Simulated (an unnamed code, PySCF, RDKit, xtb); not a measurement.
# Which structure has the formula CH3GaO?, part 2 of 2

Task: start from the formula CH3GaO, draw up candidate structures, narrow them down in stages, and characterise the one that lies lowest at 298.15 K.

xtb, the unnamed code and PySCF; isolated molecules.

## (11) Putting it together

Energies in kcal/mol from c118; G adds the thermal terms to the CCSD(T)/def2-TZVPP energy.

```csv
label,SMILES,spin,PBE-D3(BJ)/def2-SVP,HF/def2-TZVPP,MP2/def2-TZVPP,CCSD(T)/def2-TZVPP,G,share at equilibrium,T1
c118,C[O][Ga],singlet,0.0,0.0,0.0,0.0,0.0,100.0 %,0.017
c397,[CH3][Ga+][O-],singlet,22.5,38.4,10.1,17.2,17.3,< 0.1 %,0.024
c114a,O[CH2][Ga],singlet,38.2,41.3,37.2,35.9,34.9,< 0.1 %,0.015
```

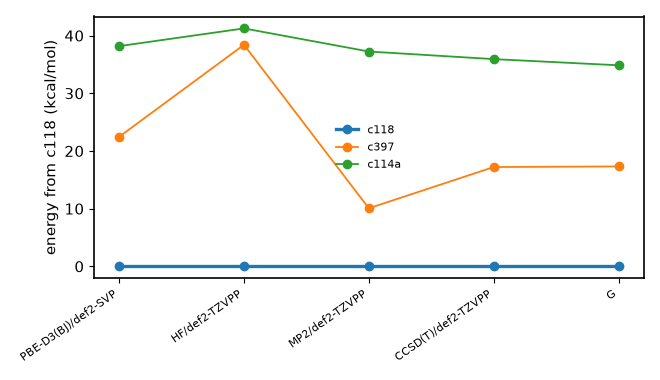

The finalists at each level, measured from c118.

Lowest found: c118, `C[O][Ga]`, a singlet of point group C3v. Bond lengths: C1–O3 1.391 Å, Ga2–O3 1.806 Å, C1–H4 1.116 Å, C1–H5 1.116 Å, C1–H6 1.116 Å. Angles: C1–O3–Ga2 180.0°, O3–C1–H4 111.7°, O3–C1–H5 111.7°, O3–C1–H6 111.6°, H4–C1–H5 107.2°, H4–C1–H6 107.2°, H5–C1–H6 107.2°.

```xyz
6

C     0.9201   -0.2387    0.4186
Ga   -1.6394    0.3820   -1.3942
O    -0.1938    0.0311   -0.3702
H     1.8045   -0.5202   -0.2005
H     1.2144    0.6458    1.0316
H     0.7300   -1.0812    1.1249
```

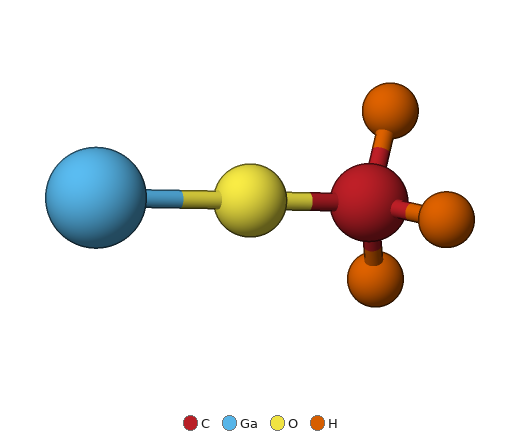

The lowest structure found, seen from a chosen angle (carbon red, gallium blue, oxygen yellow, hydrogen orange).

## (12) Density, orbitals and dipole (PBE0/def2-TZVPD)

The input, input.yaml:

```yaml
crystal:
  periodic: [false, false, false]
  atoms:
    - symbol: C
      position_ang: [0.920127, -0.238725, 0.418630]
    - symbol: Ga
      position_ang: [-1.639362, 0.382036, -1.394226]
    - symbol: O
      position_ang: [-0.193812, 0.031076, -0.370217]
    - symbol: H
      position_ang: [1.804508, -0.520208, -0.200490]
    - symbol: H
      position_ang: [1.214413, 0.645774, 1.031598]
    - symbol: H
      position_ang: [0.730045, -1.081203, 1.124867]
basis:
  gaussian:
    orbitals: def2-TZVPD
total_charge: 0
hamiltonian:
  xc: pbe0
output:
  forces: true
  orbitals: {seedname: orbitals}
```

Launch:

```bash
$ dft run input.yaml --threads 1 --pin off --max-ram 2610MiB --events-out events.jsonl --progress --plain --runs-dir runs
```

Output (excerpt; [...] marks lines left out):

```text
Warning: RAYON_NUM_THREADS=1 ignored (pool sized by the plan → 1); use --threads N
Functional definition: PBE0
  name "PBE0"
[...]
935 factors; their error is unknown
[...]
mean field -55502.25799439 eV, -2039.6703605121 hartree, gradient 1.9e-5 eV, S^2 0.000000; 0 other end points of the search recorded, 0 dependent functions left out
[...]
reference -55502.25802788 eV, -2039.6703617429 hartree; 24, 24 occupied and 134, 134 virtual orbitals, 935 factors
Total energy: -55502.25802788 eV, -2039.6703617429 hartree
Atom 0 at     0.920127    -0.238725     0.418630 Å, force     0.405193    -0.098125     0.286932 eV/Å
Atom 1 at    -1.639362     0.382036    -1.394226 Å, force     0.355818    -0.086365     0.252048 eV/Å
Atom 2 at    -0.193812     0.031076    -0.370217 Å, force    -0.100328     0.024449    -0.071103 eV/Å
Atom 3 at     1.804508    -0.520208    -0.200490 Å, force    -0.490409     0.151543     0.259156 eV/Å
Atom 4 at     1.214413     0.645774     1.031598 Å, force    -0.203065    -0.416226    -0.340804 eV/Å
Atom 5 at     0.730045    -1.081203     1.124867 Å, force     0.032791     0.424724    -0.386230 eV/Å
Dipole moment:    -0.037674     0.009307    -0.026751 e Å
```

Wall time 10 s (1 thread of Intel Xeon at 2.50GHz (Skylake/Cascade Lake), shared host).

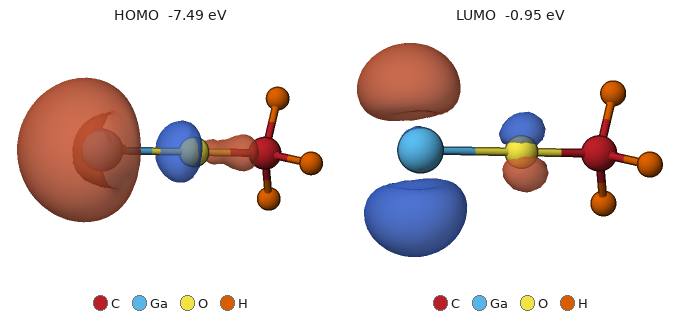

Frontier orbitals of this run, surfaces at ±0.2 Å^-3/2.

## (13) Frequencies after a tight-binding relaxation (GFN2-xTB)

The input, start.xyz:

```xyz
6
c118
C      0.920127    -0.238725     0.418630
Ga    -1.639362     0.382036    -1.394226
O     -0.193812     0.031076    -0.370217
H      1.804508    -0.520208    -0.200490
H      1.214413     0.645774     1.031598
H      0.730045    -1.081203     1.124867
```

Launch:

```bash
$ xtb start.xyz --gfn 2 --ohess tight
```

Output (excerpt; [...] marks lines left out):

```text
* xtb version 6.7.1
[...]
          :  # basis functions                  21          :
[...]
          :  # electrons                        16          :
[...]
          :  Hamiltonian                  GFN2-xTB          :
[...]
          :  net charge                          0          :
          :  unpaired electrons                  0          :
[...]
   *** convergence criteria satisfied after 10 iterations ***
[...]
   *** GEOMETRY OPTIMIZATION CONVERGED AFTER 6 ITERATIONS ***
[...]
   *** convergence criteria satisfied after 3 iterations ***
[...]
         ::                     SUMMARY                     ::
         :::::::::::::::::::::::::::::::::::::::::::::::::::::
         :: total energy              -8.998487507612 Eh    ::
         :: gradient norm              0.000182462906 Eh/a0 ::
         :: HOMO-LUMO gap              6.729886930967 eV    ::
         ::.................................................::
         :: SCC energy                -9.060376377517 Eh    ::
         :: -> isotropic ES            0.031312357398 Eh    ::
         :: -> anisotropic ES          0.003678169687 Eh    ::
         :: -> anisotropic XC          0.000377115333 Eh    ::
         :: -> dispersion             -0.002362195513 Eh    ::
         :: repulsion energy           0.061888869905 Eh    ::
         :: add. restraining           0.000000000000 Eh    ::
         :: total charge              -0.000000000000 e     ::
         :::::::::::::::::::::::::::::::::::::::::::::::::::::
[...]
         8        2.0000           -0.3960317             -10.7766 (HOMO)
         9                         -0.1487128              -4.0467 (LUMO)
[...]
     #   Z          covCN         q      C6AA      α(0)
     1   6 C        3.625     0.051    20.145     6.467
     2  31 Ga       0.760     0.296   324.071    46.047
     3   8 O        1.608    -0.428    21.428     6.248
     4   1 H        0.924     0.027     2.627     2.535
     5   1 H        0.924     0.027     2.627     2.535
     6   1 H        0.924     0.027     2.627     2.535
[...]
          | TOTAL ENERGY               -8.998487507612 Eh   |
          | TOTAL ENTHALPY             -8.953543601189 Eh   |
          | TOTAL FREE ENERGY          -8.984557077336 Eh   |
          | GRADIENT NORM               0.000182479064 Eh/α |
[...]
```

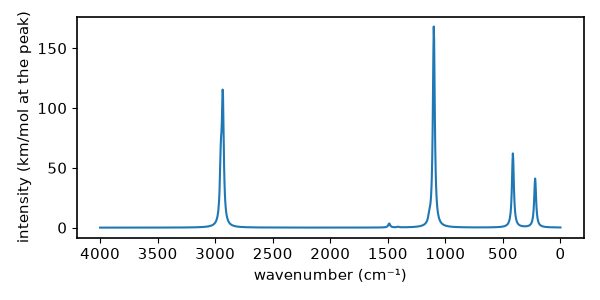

Harmonic infrared spectrum, unscaled, lines broadened by 10 cm⁻¹.

## (14) Electronic excitations (TD-CAM-B3LYP/def2-SVPD)

An in-house driver calls PySCF's response routines at TD-CAM-B3LYP/def2-SVPD; it has no typed input.

Output:

```text
coarse grid: 25192 points
cycle   1  E = -2039.6242086486  dE = -3.970e-01  |g| = 8.329e-01  |ddm| = 3.094e+00
cycle   2  E = -2039.1945092692  dE =  4.297e-01  |g| = 1.679e+00  |ddm| = 2.392e+00
cycle   3  E = -2039.7525051068  dE = -5.580e-01  |g| = 1.300e-01  |ddm| = 1.249e+00
cycle   4  E = -2039.7548194273  dE = -2.314e-03  |g| = 6.774e-02  |ddm| = 2.092e-01
cycle   5  E = -2039.7553939812  dE = -5.746e-04  |g| = 7.297e-03  |ddm| = 1.329e-01
cycle   6  E = -2039.7554058992  dE = -1.192e-05  |g| = 3.074e-03  |ddm| = 2.012e-02
cycle   7  E = -2039.7554083335  dE = -2.434e-06  |g| = 5.956e-04  |ddm| = 6.077e-03
final grid: 51824 points
cycle   8  E = -2039.7554193879  dE = -1.136e-07  |g| = 4.874e-04  |ddm| = 2.013e-03
cycle   9  E = -2039.7554193559  dE =  3.204e-08  |g| = 7.127e-04  |ddm| = 9.116e-04
cycle  10  E = -2039.7554194437  dE = -8.780e-08  |g| = 6.848e-05  |ddm| = 5.105e-04
cycle  11  E = -2039.7554194451  dE = -1.402e-09  |g| = 3.154e-05  |ddm| = 1.053e-04
cycle  12  E = -2039.7554194454  dE = -3.488e-10  |g| = 3.774e-06  |ddm| = 7.737e-05
converged SCF energy = -2039.7554194454

Static polarisability (au): isotropic 52.696, principal 45.699 45.699 66.689

Singlet excitations
state   eV       nm        f      main configurations
  1   5.5769    222.3   0.00000   H-1->L+1 0.48, H-2->L 0.48
  2   5.6764    218.4   0.00039   H-1->L 0.47, H-2->L+1 0.47
  3   5.6765    218.4   0.00040   H-2->L 0.47, H-1->L+1 0.47
  4   6.0633    204.5   0.29520   H->L+1 0.96
  5   6.0633    204.5   0.29517   H->L 0.96
  6   6.6116    187.5   0.12430   H-2->L+1 0.44, H-1->L 0.44
  7   7.2076    172.0   0.00375   H-1->L+2 0.52, H-1->L+3 0.24, H-2->L+2 0.12
  8   7.2077    172.0   0.00375   H-2->L+2 0.52, H-2->L+3 0.24, H-1->L+2 0.12

Triplet excitations (Tamm-Dancoff, eV): 4.1038 4.1038 5.2179
```

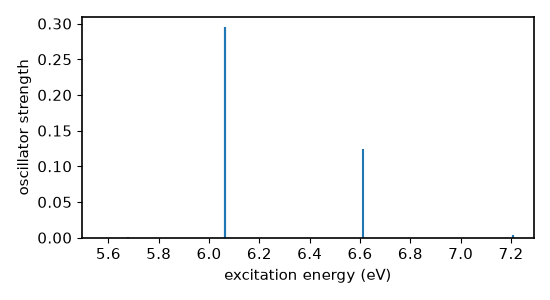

Vertical excitations as sticks.

The roots found:

```csv
excited state,energy (eV),strength
1,5.577,0.0000
2,5.676,0.0004
3,5.676,0.0004
4,6.063,0.2952
5,6.063,0.2952
6,6.612,0.1243
7,7.208,0.0037
8,7.208,0.0037
```

## (15) NMR shieldings (GIAO PBE0/pcSseg-1)

An in-house driver calls PySCF's response routines at GIAO PBE0/pcSseg-1; it has no typed input.

Output:

```text
coarse grid: 25192 points
cycle   1  E = -2039.2423644966  dE = -4.068e-01  |g| = 1.148e+00  |ddm| = 2.056e+00
cycle   2  E = -2037.6128463072  dE =  1.630e+00  |g| = 2.840e+00  |ddm| = 2.073e+00
cycle   3  E = -2039.3617258700  dE = -1.749e+00  |g| = 5.119e-01  |ddm| = 1.849e+00
cycle   4  E = -2039.4054958851  dE = -4.377e-02  |g| = 1.528e-01  |ddm| = 3.844e-01
cycle   5  E = -2039.4079724163  dE = -2.477e-03  |g| = 3.006e-02  |ddm| = 1.292e-01
cycle   6  E = -2039.4081481892  dE = -1.758e-04  |g| = 1.116e-02  |ddm| = 3.199e-02
cycle   7  E = -2039.4081729186  dE = -2.473e-05  |g| = 2.270e-03  |ddm| = 6.682e-03
cycle   8  E = -2039.4081740905  dE = -1.172e-06  |g| = 2.097e-04  |ddm| = 1.907e-03
final grid: 51824 points
cycle   9  E = -2039.4082008230  dE = -7.655e-09  |g| = 2.423e-04  |ddm| = 5.293e-04
cycle  10  E = -2039.4082007990  dE =  2.404e-08  |g| = 4.178e-04  |ddm| = 4.628e-04
cycle  11  E = -2039.4082008375  dE = -3.847e-08  |g| = 6.847e-05  |ddm| = 2.860e-04
cycle  12  E = -2039.4082008383  dE = -8.727e-10  |g| = 8.533e-06  |ddm| = 3.684e-05
converged SCF energy = -2039.4082008383

GIAO shielding tensors (ppm)
atom      isotropic    diamagn.    paramagn.     s11        s22        s33       span
  0 C      124.592     240.789    -116.197     95.396     95.401    182.980     87.584
  1 Ga    2027.306    2639.551    -612.245   1731.152   1731.155   2619.611    888.459
  2 O      204.897     401.109    -196.212    114.332    114.334    386.027    271.695
  3 H       26.879      27.379      -0.500     22.737     24.404     33.494     10.757
  4 H       26.878      27.660      -0.782     22.737     24.404     33.494     10.757
  5 H       26.879      27.655      -0.776     22.738     24.404     33.495     10.757
```

Isotropic shieldings, averaged over atoms that the bond graph makes equivalent (absolute, not shifts):

```csv
atoms,shielding (ppm)
C1,124.6
Ga2,2027.3
O3,204.9
"H4, H5, H6",26.88
```

## (16) The cation at the same geometry (PBE0/def2-TZVPD)

The input, input.yaml:

```yaml
basis:
  gaussian:
    orbitals: def2-TZVPD
crystal:
  periodic: [false, false, false]
  atoms:
    - {symbol: C, position_ang: [0.920127, -0.238725, 0.418630]}
    - {symbol: Ga, position_ang: [-1.639362, 0.382036, -1.394226]}
    - {symbol: O, position_ang: [-0.193812, 0.031076, -0.370217]}
    - {symbol: H, position_ang: [1.804508, -0.520208, -0.200490]}
    - {symbol: H, position_ang: [1.214413, 0.645774, 1.031598]}
    - {symbol: H, position_ang: [0.730045, -1.081203, 1.124867]}
total_charge: 1
magnetization:
  spin_polarized: true
  initial_magnetization: 1
hamiltonian:
  xc: {name: PBE0}
```

Launch:

```bash
$ dft run input.yaml --threads 1 --pin off --max-ram 2610MiB --events-out events.jsonl --progress --plain --runs-dir runs
```

Output:

```text
Warning: RAYON_NUM_THREADS=1 ignored (pool sized by the plan → 1); use --threads N
[... 2 set-up lines as earlier in the session ...]
  parameter a = 0.25
  parameter kappa = 0.804
  parameter beta = 0.06672455060314922
  exchange = (1 - a)*pbe_x(kappa = kappa, mu = beta*pi^2/3) + a*exact_x
  correlation = pbe_c(beta = beta)
935 factors; their error is unknown
mean field evaluation 1: about -55467.3366 eV, gradient 7.8e1 eV
mean field evaluation 2: about -55239.0930 eV, gradient 1.7e2 eV
mean field evaluation 4: about -55490.6756 eV, gradient 2.1e1 eV
mean field evaluation 8: about -55492.2554 eV, gradient 1.2e-1 eV
mean field evaluation 16: about -55492.4216 eV, gradient 1.2e-2 eV
mean field evaluation 32: about -55492.6033 eV, gradient 2.2e-5 eV
mean field evaluation 64: about -55492.5993 eV, gradient 4.2e-2 eV
mean field -55492.60332236 eV, -2039.3155578591 hartree, gradient 5.6e-6 eV, S^2 0.768472; 4 other end points of the search recorded, 0 dependent functions left out
reference -55492.60335146 eV, -2039.3155589285 hartree; 24, 23 occupied and 134, 135 virtual orbitals, 935 factors
Total energy: -55492.60335146 eV, -2039.3155589285 hartree
```

Run time: 2.3 min. Hardware: 1 thread of Intel Xeon at 2.50GHz (Skylake/Cascade Lake), shared host.

Difference from the parent: 9.65 eV.

## (17) The anion at the same geometry (PBE0/def2-TZVPD)

input.yaml, as its differences from that of step 16:

```diff
@@ -1,4 +1 @@
-basis:
-  gaussian:
-    orbitals: def2-TZVPD
 crystal:
@@ -12,3 +9,6 @@
     - {symbol: H, position_ang: [0.730045, -1.081203, 1.124867]}
-total_charge: 1
+basis:
+  gaussian:
+    orbitals: def2-TZVPD
+total_charge: -1
 magnetization:
@@ -18 +18,3 @@
   xc: {name: PBE0}
+scf:
+  lower_state_search: off
```

Launch:

```bash
$ dft run input.yaml --threads 1 --pin off --max-ram 2610MiB --events-out events.jsonl --progress --plain --runs-dir runs
```

Output (excerpt; [...] marks lines left out):

```text
Warning: RAYON_NUM_THREADS=1 ignored (pool sized by the plan → 1); use --threads N
[... 2 set-up lines as earlier in the session ...]
[...]
935 factors; their error is unknown
[...]
mean field -55501.67208271 eV, -2039.6488286550 hartree, gradient 7.6e-6 eV, S^2 0.754532; 0 other end points of the search recorded, 0 dependent functions left out
reference -55501.67211568 eV, -2039.6488298666 hartree; 25, 24 occupied and 133, 134 virtual orbitals, 935 factors
Total energy: -55501.67211568 eV, -2039.6488298666 hartree
Checks for a lower state left out: stability, starts, cluster_reference, orbital_swaps, neighbouring_geometries, increment
```

Run time: 9 s. Hardware: 1 thread of Intel Xeon at 2.50GHz (Skylake/Cascade Lake), shared host.

Parent less the species with the added electron: -0.59 eV. The extra electron isn't bound at this geometry, so the number measures the basis, not the molecule.

## (18) The triplet at the same geometry (PBE0/def2-TZVPD)

input.yaml, as its differences from that of step 17:

```diff
@@ -12,9 +12,7 @@
     orbitals: def2-TZVPD
-total_charge: -1
+total_charge: 0
+hamiltonian:
+  xc: pbe0
 magnetization:
   spin_polarized: true
-  initial_magnetization: 1
-hamiltonian:
-  xc: {name: PBE0}
-scf:
-  lower_state_search: off
+  initial_magnetization: 2
```

Launch:

```bash
$ dft run input.yaml --threads 1 --pin off --max-ram 2610MiB --events-out events.jsonl --progress --plain --runs-dir runs
```

Output:

```text
Warning: RAYON_NUM_THREADS=1 ignored (pool sized by the plan → 1); use --threads N
[... 7 set-up lines as earlier in the session ...]
935 factors; their error is unknown
mean field evaluation 1: about -55479.1347 eV, gradient 5.8e1 eV
mean field evaluation 2: about -55272.6889 eV, gradient 1.7e2 eV
mean field evaluation 4: about -55496.7391 eV, gradient 2.0e1 eV
mean field evaluation 8: about -55498.0705 eV, gradient 5.6e-2 eV
mean field evaluation 16: about -55498.2375 eV, gradient 7.5e-5 eV
mean field evaluation 32: about -55498.2347 eV, gradient 5.6e-1 eV
mean field evaluation 64: about -55498.2347 eV, gradient 5.6e-1 eV
mean field evaluation 96: about -55498.2375 eV, gradient 8.1e-5 eV
```

Wall time 5 min (1 thread of Intel Xeon at 2.50GHz (Skylake/Cascade Lake), shared host).

Time ran out before the run finished.

## (19) Stability of the closed-shell solution (PBE0/def2-SVP)

The input, run.py:

```python
# C[O][Ga]
from pyscf import gto, dft

mol = gto.M(
    atom='''
C        0.920127      -0.238725       0.418630
Ga      -1.639362       0.382036      -1.394226
O       -0.193812       0.031076      -0.370217
H        1.804508      -0.520208      -0.200490
H        1.214413       0.645774       1.031598
H        0.730045      -1.081203       1.124867
''',
    verbose=3,
    basis='def2-svp',
    max_memory=1860,
)

ks = dft.RKS(mol, xc='pbe0')
ks = ks.density_fit(auxbasis='def2-universal-jkfit')
ks.max_cycle = 100
ks.grids.level = 3
ks.kernel()
if not ks.converged:
    ks = ks.newton().run(ks.mo_coeff, ks.mo_occ)

e_final = ks.e_tot
print('Final energy', e_final)
mo_i, mo_e, stable_i, stable_e = ks.stability(internal=True, external=True, return_status=True)
print('stable: internal', stable_i, 'external', stable_e)
```

Launch:

```bash
$ OMP_NUM_THREADS=1 python run.py
```

Output:

```text
converged SCF energy = -2039.28957189976
Final energy -2039.289571899756
<class 'pyscf.df.df_jk.DFRKS'> wavefunction is stable in the internal stability analysis
<class 'pyscf.df.df_jk.DFRKS'> wavefunction is stable in the real -> complex stability analysis
<class 'pyscf.df.df_jk.DFRKS'> wavefunction is stable in the RHF/RKS -> UHF/UKS stability analysis
stable: internal True external True
```

## (20) Outcome

This closing draws on all 2 parts.

| quantity | value |
| --- | --- |
| lowest structure found | C[O][Ga], singlet, C3v |
| next finalist | [CH3][Ga+][O-], singlet, 17.3 kcal/mol higher in G |
| share at equilibrium, among the finalists | 100.0 % |
| funnel | 32 starts, 23 minima at GFN2-xTB, 8 screening runs, 3 relaxed, 3 ranked |
| harmonic wavenumbers, lowest and highest (PBE-D3(BJ)/def2-SVP) | 56 and 2971 cm⁻¹ |
| rotational constants, same geometry | 5.184, 0.1086 cm⁻¹ |
| dipole moment (PBE0/def2-TZVPD) | 0.23 D |
| HOMO energy (PBE0/def2-TZVPD) | -7.49 eV |
| LUMO energy (PBE0/def2-TZVPD) | -0.95 eV |
| HOMO–LUMO gap (PBE0/def2-TZVPD) | 6.54 eV |
| lowest excitation (TD-CAM-B3LYP/def2-SVPD) | 5.58 eV (f = 0.000) |
| lowest triplet excitation, same level, Tamm-Dancoff | 4.10 eV |
| vertical ionisation energy | 9.65 eV |
| vertical electron affinity | -0.59 eV (unbound: the value depends on the basis) |

What this shows: The lowest structure found is `C[O][Ga]`. Among the finalists first place is clear (17.3 kcal/mol); structures outside the list aren't covered. PBE-D3(BJ)/def2-SVP, HF/def2-TZVPP and MP2/def2-TZVPP already put its bonding pattern lowest among the structures in one piece. A large T1 diagnostic among the finalists warns that one reference determinant may not suffice. It concerns: the finalist [CH3][Ga+][O-] (singlet). Lowest found is not proven lowest: the search is finite, and each finalist counts with one conformer. Patterns outside the rules of the enumeration were met only by chance.
